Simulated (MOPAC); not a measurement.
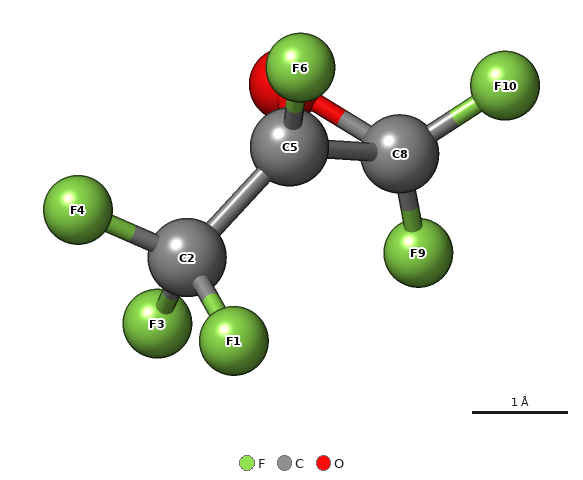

Fig. 1: The input geometry (ball-and-stick view, seen at a tilt; atoms are numbered from 1 in the order of the input). Bond lengths as drawn: C–C 1.57 to 1.61 Å, C–F 1.33 to 1.35 Å and C–O 1.42 Å.

**Frequency calculation of C$_{3}$F$_{6}$O (part 1 of 3)**

The run: frequency calculation of C$_{3}$F$_{6}$O. Method and program: MNDO, closed shell (MOPAC 23.2.5).

The geometry was optimised with MNDO.

### The program's output
```
MOPAC v23.2.5
MNDO CALCULATION RESULTS

 *  MNDO       - The MNDO Hamiltonian to be used
 *  SINGLET    - SPIN STATE DEFINED AS A SINGLET
 *  FORCE      - FORCE CALCULATION SPECIFIED
 *  THREADS=1  - MULTI-THREADING NOT USED
 *  AUX        - OUTPUT AUXILIARY INFORMATION
 *  THERMO     - THERMODYNAMIC QUANTITIES TO BE CALCULATED
MNDO THERMO FORCE SINGLET AUX(PRECISION=6) T=10M THREADS=1
 MNDO frequencies
 FC(F)(F)C1(F)OC1(F)F
   ATOM   CHEMICAL          X               Y               Z
  NUMBER   SYMBOL      (ANGSTROMS)     (ANGSTROMS)     (ANGSTROMS)

     1       F         -1.67263500  *  -1.08247800  *   0.93419800  *
     2       C         -1.20818300  *  -0.57248900  *  -0.22744100  *
     3       F         -0.73977100  *  -1.60221400  *  -0.96223600  *
     4       F         -2.25603400  *  -0.04507900  *  -0.89369800  *
     5       C         -0.07917500  *   0.53931900  *   0.07016900  *
     6       F         -0.59431900  *   1.65552600  *   0.56752300  *
     7       O          0.91476900  *   0.76869600  *  -0.92369600  *
     8       C          1.44849500  *   0.24516900  *   0.28011400  *
     9       F          1.97436800  *  -0.97016900  *   0.21043800  *
    10       F          2.24533500  *   1.05602500  *   0.96328700  *

          CARTESIAN COORDINATES

    NO.       ATOM           X           Y           Z

     1         F         -1.6726     -1.0825      0.9342
     2         C         -1.2082     -0.5725     -0.2274
     3         F         -0.7398     -1.6022     -0.9622
     4         F         -2.2560     -0.0451     -0.8937
     5         C         -0.0792      0.5393      0.0702
     6         F         -0.5943      1.6555      0.5675
     7         O          0.9148      0.7687     -0.9237
     8         C          1.4485      0.2452      0.2801
     9         F          1.9744     -0.9702      0.2104
    10         F          2.2453      1.0560      0.9633

           Empirical Formula: C3 O F6  =    10 atoms

      MOLECULAR POINT GROUP   :   C1

 SINGLET STATE CALCULATION

      RHF CALCULATION, NO. OF DOUBLY OCCUPIED LEVELS = 30

          HEAT OF FORMATION =    -298.074928 KCALS/MOLE

          CARTESIAN COORDINATE DERIVATIVES

   NUMBER  ATOM         X            Y            Z

     1       F     -0.008463     0.000791     0.002681
     2       C     -0.001040    -0.000733    -0.003684
     3       F      0.003709     0.006168    -0.002755
     4       F      0.001581    -0.005463     0.004444
     5       C      0.001361    -0.001846    -0.001497
     6       F     -0.000151    -0.000941     0.002021
     7       O      0.003542     0.001464    -0.001305
     8       C     -0.000019    -0.002197    -0.001040
     9       F     -0.001045     0.003208     0.001029
    10       F      0.000525    -0.000451     0.000106

 DIPOLE           X         Y         Z       TOTAL
 POINT-CHG.    -0.561     0.033    -0.467     0.731
 HYBRID         0.070    -0.075    -0.017     0.104
 SUM           -0.492    -0.043    -0.485     0.692

          GRADIENT NORM =   0.01593

          MOLECULAR WEIGHT =  166.02

          ROTATIONAL CONSTANTS IN CM(-1)

          A =    0.07220079   B =    0.03364562   C =    0.02861406

           PRINCIPAL MOMENTS OF INERTIA IN UNITS OF 10**(-40)*GRAM-CM**2

          A =      387.7070   B =      831.9880   C =      978.2868

          ORIENTATION OF MOLECULE IN FORCE CALCULATION

    NO.       ATOM         X         Y         Z

     1          F      -1.7595    0.2724    1.2374
     2          C      -0.4085    0.2724    1.2374
     3          F      -0.0044    1.5594    1.2374
     4          F       0.0032   -0.2798    2.3974
     5          C       0.1434   -0.5495   -0.0351
     6          F      -0.0400   -1.8564    0.0949
     7          O       1.4263   -0.2066   -0.5500
     8          C       0.3771    0.0487   -1.4676
     9          F       0.1590    1.3207   -1.7722
    10          F       0.3697   -0.6978   -2.5639

    FIRST DERIVATIVES WILL BE USED IN THE CALCULATION OF SECOND DERIVATIVES

          ESTIMATED TIME TO COMPLETE CALCULATION =        0.00 SECONDS

    FOR POINT-GROUP C1   THERE ARE   1 UNIQUE SYMMETRY FUNCTIONS.

 STEP:   1 TIME =     0.01 SECS, INTEGRAL =      0.01 TIME LEFT:    599.99
 STEP:   2 TIME =     0.01 SECS, INTEGRAL =      0.02 TIME LEFT:    599.98
 STEP:   3 TIME =     0.00 SECS, INTEGRAL =      0.02 TIME LEFT:    599.98
 STEP:   4 TIME =     0.01 SECS, INTEGRAL =      0.02 TIME LEFT:    599.98
 STEP:   5 TIME =     0.01 SECS, INTEGRAL =      0.03 TIME LEFT:    599.97
 STEP:   6 TIME =     0.00 SECS, INTEGRAL =      0.03 TIME LEFT:    599.97
 STEP:   7 TIME =     0.01 SECS, INTEGRAL =      0.04 TIME LEFT:    599.96
 STEP:   8 TIME =     0.00 SECS, INTEGRAL =      0.04 TIME LEFT:    599.96
 STEP:   9 TIME =     0.01 SECS, INTEGRAL =      0.05 TIME LEFT:    599.95
 STEP:  10 TIME =     0.01 SECS, INTEGRAL =      0.05 TIME LEFT:    599.95
 STEP:  11 TIME =     0.00 SECS, INTEGRAL =      0.05 TIME LEFT:    599.95
 STEP:  12 TIME =     0.01 SECS, INTEGRAL =      0.06 TIME LEFT:    599.94
 STEP:  13 TIME =     0.01 SECS, INTEGRAL =      0.07 TIME LEFT:    599.93
 STEP:  14 TIME =     0.00 SECS, INTEGRAL =      0.07 TIME LEFT:    599.93
 STEP:  15 TIME =     0.01 SECS, INTEGRAL =      0.08 TIME LEFT:    599.92
 STEP:  16 TIME =     0.01 SECS, INTEGRAL =      0.09 TIME LEFT:    599.91
 STEP:  17 TIME =     0.00 SECS, INTEGRAL =      0.09 TIME LEFT:    599.91
 STEP:  18 TIME =     0.01 SECS, INTEGRAL =      0.09 TIME LEFT:    599.91
 STEP:  19 TIME =     0.00 SECS, INTEGRAL =      0.09 TIME LEFT:    599.91
 STEP:  20 TIME =     0.01 SECS, INTEGRAL =      0.10 TIME LEFT:    599.90
 STEP:  21 TIME =     0.01 SECS, INTEGRAL =      0.11 TIME LEFT:    599.89
 STEP:  22 TIME =     0.00 SECS, INTEGRAL =      0.11 TIME LEFT:    599.89
 STEP:  23 TIME =     0.01 SECS, INTEGRAL =      0.12 TIME LEFT:    599.88
 STEP:  24 TIME =     0.01 SECS, INTEGRAL =      0.12 TIME LEFT:    599.88
 STEP:  25 TIME =     0.00 SECS, INTEGRAL =      0.12 TIME LEFT:    599.88
 STEP:  26 TIME =     0.01 SECS, INTEGRAL =      0.13 TIME LEFT:    599.87
 STEP:  27 TIME =     0.00 SECS, INTEGRAL =      0.13 TIME LEFT:    599.87
 STEP:  28 TIME =     0.01 SECS, INTEGRAL =      0.14 TIME LEFT:    599.86
 STEP:  29 TIME =     0.01 SECS, INTEGRAL =      0.15 TIME LEFT:    599.85
 STEP:  30 TIME =     0.00 SECS, INTEGRAL =      0.15 TIME LEFT:    599.85

(To convert to Hartree/Bohr^2, multiply by (10^(-21) x N x a0^2)/(4.184 x 627.51) =  0.0642)

           FORCE MATRIX IN MILLIDYNES/ANGSTROM

                  F  1       C  2       F  3       F  4       C  5       F  6
 ------------------------------------------------------------------------------
     F    1  11.308230
     C    2   8.510304  21.380141
     F    3   1.852843   8.608056  11.409351
     F    4   1.829785   8.611851   1.864894  11.383507
     C    5   0.960927   2.485767   0.887821   0.995628  19.056418
     F    6   0.081366   1.014197   0.132083   0.087116  10.244410  12.394024
     O    7   0.122762   0.609813   0.076897   0.048003   7.241402   1.337181
     C    8   0.086398   0.568042   0.096482   0.084669   4.066684   0.815354
     F    9   0.024699   0.130960   0.063350   0.028997   0.655435   0.105072
     F   10   0.018730   0.128346   0.022556   0.037158   0.812212   0.103596

                  O  7       C  8       F  9       F 10
 ------------------------------------------------------
     O    7  12.832701
     C    8   7.134997  22.483515
     F    9   1.194581   9.984517  12.426839
     F   10   1.210940   9.967645   1.885850  12.420184

          HEAT OF FORMATION =    -298.074928 KCALS/MOLE

          ZERO POINT ENERGY      28.472 KCAL/MOL

           NORMAL COORDINATE ANALYSIS (Total motion = 1 Angstrom)

   Root No.       1         2         3         4         5         6         7         8

                 1 A       2 A       3 A       4 A       5 A       6 A       7 A       8 A

                  28.8     134.9     160.5     273.4     286.3     329.3     384.9     440.0

           1   -0.0121   -0.0114    0.0052    0.0560   -0.0558    0.0051    0.0245   -0.0113
           2   -0.1307    0.0359    0.0660   -0.0676    0.0748   -0.0601   -0.1145   -0.0220
           3    0.1199    0.1148    0.0278   -0.1259    0.0858    0.0704   -0.0825    0.1182
           4   -0.0124   -0.0131    0.0030    0.0568   -0.0553    0.0064    0.0213   -0.0069
           5   -0.0005    0.0064   -0.0053    0.0452    0.0240   -0.0320   -0.0402   -0.0017
           6   -0.0005    0.0309   -0.0274    0.0020   -0.0335    0.0818   -0.0189   -0.0041
           7   -0.1384    0.0142    0.0706   -0.0471   -0.0508    0.0470    0.0945    0.0040
           8    0.0391   -0.0027   -0.0240    0.0755    0.0201   -0.0473   -0.0709   -0.0125
           9   -0.0904    0.0915   -0.1306    0.1490    0.0190    0.0176   -0.0969   -0.1137
          10    0.1456    0.0441    0.0266    0.0361    0.0280   -0.1053    0.0186   -0.1099
          11    0.0870   -0.0799    0.0520    0.0074   -0.0900    0.1031   -0.0455   -0.0779
          12   -0.0148   -0.0277   -0.0098   -0.0075   -0.1159    0.1928   -0.0196   -0.0025
          13   -0.0421   -0.0607   -0.0436    0.0460   -0.0425   -0.0076   -0.0321    0.1084
          14   -0.0013    0.0560   -0.0765    0.0284   -0.0098   -0.0066    0.0105    0.0855
          15   -0.0125   -0.0242   -0.0064    0.0003   -0.0247   -0.0008    0.0068   -0.0046
          16   -0.1304   -0.0734   -0.0505   -0.1213    0.0908    0.0176   -0.0907   -0.0485
          17    0.0075    0.0534   -0.0711    0.0596   -0.0068   -0.0053    0.0386    0.1211
          18   -0.0442   -0.0507   -0.0076    0.0752    0.1983    0.0330    0.1864    0.0223
          19   -0.0055   -0.0417   -0.0336    0.0433   -0.0364   -0.0415   -0.0500    0.1425
          20   -0.0741    0.0830   -0.0232   -0.0813   -0.0477   -0.0365    0.0774   -0.0259
          21    0.0302    0.0374    0.0504   -0.0639   -0.0302   -0.0801    0.0403   -0.0715
          22    0.0375    0.0092   -0.0091    0.0127   -0.0081   -0.0220   -0.0327    0.0883
          23    0.0094   -0.0015   -0.0230   -0.0435   -0.0373   -0.0125    0.0760   -0.0017
          24    0.0046   -0.0405    0.0232   -0.0263   -0.0486   -0.0796    0.0219   -0.0092
          25    0.1316   -0.0472   -0.1672   -0.0833    0.0672    0.0359    0.0105   -0.0571
          26    0.0281   -0.0384   -0.0221   -0.0421   -0.0029   -0.0030    0.0650   -0.0170
          27    0.0163   -0.1446    0.1336    0.0457    0.0195   -0.0995   -0.0821    0.0416
          28    0.0190    0.1497    0.1750    0.0501    0.0182    0.0493    0.0122   -0.0173
          29    0.0264   -0.0768    0.0850    0.0165    0.0596    0.0755    0.0329   -0.0218
          30   -0.0070    0.0066   -0.0490   -0.0674   -0.1137   -0.1478    0.0546    0.0056

   Root No.       9        10        11        12        13        14        15        16

                 9 A      10 A      11 A      12 A      13 A      14 A      15 A      16 A

                 527.2     556.6     582.0     610.8     670.0     734.5     860.5     995.0

           1   -0.0383   -0.0209    0.1016    0.1075    0.0188    0.0782    0.1113    0.0207
           2   -0.0950   -0.0031    0.0703   -0.1063    0.0154    0.0146    0.0282    0.0071
           3    0.0088   -0.0166   -0.0365    0.0643    0.0713   -0.0012    0.0332    0.0167
           4   -0.0362   -0.0213    0.0874    0.0880    0.0179    0.0564    0.0718    0.0099
           5    0.0330   -0.0050   -0.0343    0.1240   -0.0237   -0.0358   -0.0987   -0.0254
           6   -0.0319    0.0017    0.0698   -0.0369   -0.0971   -0.0189   -0.1380   -0.0503
           7    0.1076    0.0215   -0.1099    0.0409   -0.0189   -0.0413   -0.0613   -0.0115
           8   -0.0120   -0.0199    0.0243    0.1733   -0.0104   -0.0062   -0.1026   -0.0459
           9    0.0290    0.0026   -0.0835   -0.0164    0.0710    0.0044    0.0350    0.0090
          10   -0.0149    0.0290    0.0002   -0.1364   -0.0538   -0.0218   -0.0520   -0.0159
          11    0.0551    0.0090   -0.1012   -0.0579    0.0725    0.0020    0.0722    0.0284
          12   -0.0336   -0.0080    0.0877   -0.0599   -0.0422    0.0417   -0.0459   -0.0587
          13   -0.0661    0.0196    0.0159   -0.0357    0.0954   -0.1334   -0.0429    0.1900
          14    0.0649    0.0058   -0.0021   -0.0343   -0.1363    0.0105    0.0544    0.0118
          15   -0.0445    0.0285    0.0260    0.0174   -0.0601   -0.1249   -0.0584    0.1960
          16    0.0190   -0.0399   -0.0386    0.0213   -0.0937    0.0313    0.0218   -0.0026
          17    0.0654    0.0103    0.0047   -0.0586   -0.1274    0.0015    0.0857    0.0271
          18   -0.0148   -0.0100    0.0015   -0.0288    0.0523    0.0316    0.0006   -0.0174
          19   -0.0557    0.0691   -0.0546   -0.0538    0.0630   -0.0289   -0.0059   -0.0616
          20    0.0962    0.1316    0.1358   -0.0180    0.1452   -0.0534   -0.0192   -0.0646
          21   -0.0015    0.2057   -0.0168    0.0656   -0.0551    0.0985    0.0214    0.1378
          22   -0.0263    0.1389   -0.0712   -0.0434    0.0384    0.2052   -0.1048   -0.0582
          23   -0.0679   -0.1025   -0.0534   -0.0138    0.0285    0.0720   -0.0395    0.0190
          24   -0.0671    0.0254   -0.0387    0.0349   -0.0320   -0.1058    0.0681   -0.0738
          25    0.0535   -0.0054    0.0607    0.0080    0.0111   -0.0597    0.0213   -0.0249
          26   -0.0104   -0.1601   -0.0119   -0.0215    0.0433    0.0711   -0.0639    0.1086
          27    0.1536   -0.0452    0.0678   -0.0290    0.0085    0.0174    0.0001   -0.0142
          28    0.0013   -0.1292    0.0116   -0.0016   -0.0123   -0.0434    0.0119   -0.0034
          29   -0.1029    0.1172   -0.0437    0.0381   -0.0326   -0.0676    0.0495   -0.0744
          30   -0.0510   -0.1310   -0.0590    0.0048    0.0050   -0.0189    0.0402   -0.0968

   Root No.      17        18        19        20        21        22        23        24

                17 A      18 A      19 A      20 A      21 A      22 A      23 A      24 A

                1111.9    1376.0    1433.2    1600.8    1612.0    1638.1    1722.3    1847.7

           1    0.0374    0.0898    0.0791   -0.1959   -0.0464    0.0101    0.0020   -0.0042
           2   -0.0009   -0.0044   -0.0020    0.0020   -0.0083    0.0022   -0.0012    0.0024
           3    0.0027   -0.0075   -0.0034   -0.0023    0.0048   -0.0010    0.0007    0.0018
           4    0.0139   -0.0650   -0.0943    0.4504    0.1118   -0.0213   -0.0049   -0.0038
           5   -0.0174    0.0769    0.1166   -0.0161    0.3989   -0.0605    0.0416   -0.0070
           6   -0.0311    0.1302    0.1889    0.2310   -0.1888    0.0109   -0.0343    0.0052
           7   -0.0121   -0.0208   -0.0197   -0.0250   -0.0529    0.0072   -0.0040    0.0008
           8   -0.0367   -0.0731   -0.0763   -0.0493   -0.1747    0.0146   -0.0162   -0.0006
           9    0.0044   -0.0046   -0.0053   -0.0058    0.0013   -0.0045    0.0001   -0.0022
          10   -0.0167   -0.0225   -0.0205   -0.0532    0.0329   -0.0023    0.0051    0.0003
          11    0.0218    0.0294    0.0286    0.0583   -0.0559    0.0066   -0.0077    0.0011
          12   -0.0558   -0.0722   -0.0710   -0.1311    0.1080   -0.0080    0.0145    0.0042
          13   -0.0616   -0.1381    0.1286   -0.0209    0.0034    0.0370    0.0026    0.1487
          14    0.0318    0.0535   -0.0620    0.0136    0.0448    0.3250    0.0340    0.1818
          15    0.2547    0.0684   -0.1117   -0.0221    0.0076   -0.0056   -0.0036   -0.1473
          16   -0.0020   -0.0020    0.0006    0.0014   -0.0026   -0.0245   -0.0016   -0.0113
          17   -0.0111   -0.0530    0.0286   -0.0097   -0.0431   -0.1851   -0.0284   -0.0718
          18   -0.0144    0.0009   -0.0011    0.0027   -0.0035    0.0203    0.0077    0.0077
          19   -0.1371    0.1270   -0.0916    0.0022   -0.0003    0.0328    0.0038   -0.1583
          20    0.0351    0.0150   -0.0118    0.0012   -0.0005   -0.0149   -0.0108   -0.0041
          21   -0.1468   -0.0176    0.0147    0.0097    0.0068    0.0312   -0.0010   -0.0337
          22    0.2171   -0.0245    0.0170   -0.0038   -0.0018   -0.0616   -0.0510    0.1126
          23    0.0235   -0.0380    0.0380    0.0190   -0.0382    0.0312    0.4529   -0.1080
          24   -0.0143    0.0836   -0.0809   -0.0007   -0.0378   -0.1881    0.1607    0.2903
          25    0.0039   -0.0102    0.0084    0.0014   -0.0022    0.0082    0.0273   -0.0132
          26   -0.0624    0.0700   -0.0602   -0.0091    0.0100   -0.0546   -0.1741    0.0649
          27    0.0136   -0.0171    0.0152    0.0024   -0.0017    0.0195    0.0399   -0.0185
          28   -0.0022    0.0027   -0.0033    0.0002   -0.0002    0.0027    0.0016   -0.0019
          29    0.0359   -0.0399    0.0326   -0.0037    0.0161    0.0419   -0.0975   -0.0348
          30    0.0407   -0.0633    0.0554   -0.0057    0.0239    0.0628   -0.1397   -0.0583

           MASS-WEIGHTED COORDINATE ANALYSIS (NORMAL COORDINATES)

   Root No.       1         2         3         4         5         6         7         8

                 1 A       2 A       3 A       4 A       5 A       6 A       7 A       8 A

                  28.8     134.9     160.5     273.4     286.3     329.3     384.9     440.0
```

Run time: the MOPAC run behind this (10 atoms in its input) took 0.18 s (wall time) on one thread of Arm Neoverse V2. Launch command: `mopac job.mop`. The host was shared, so the time is rough.
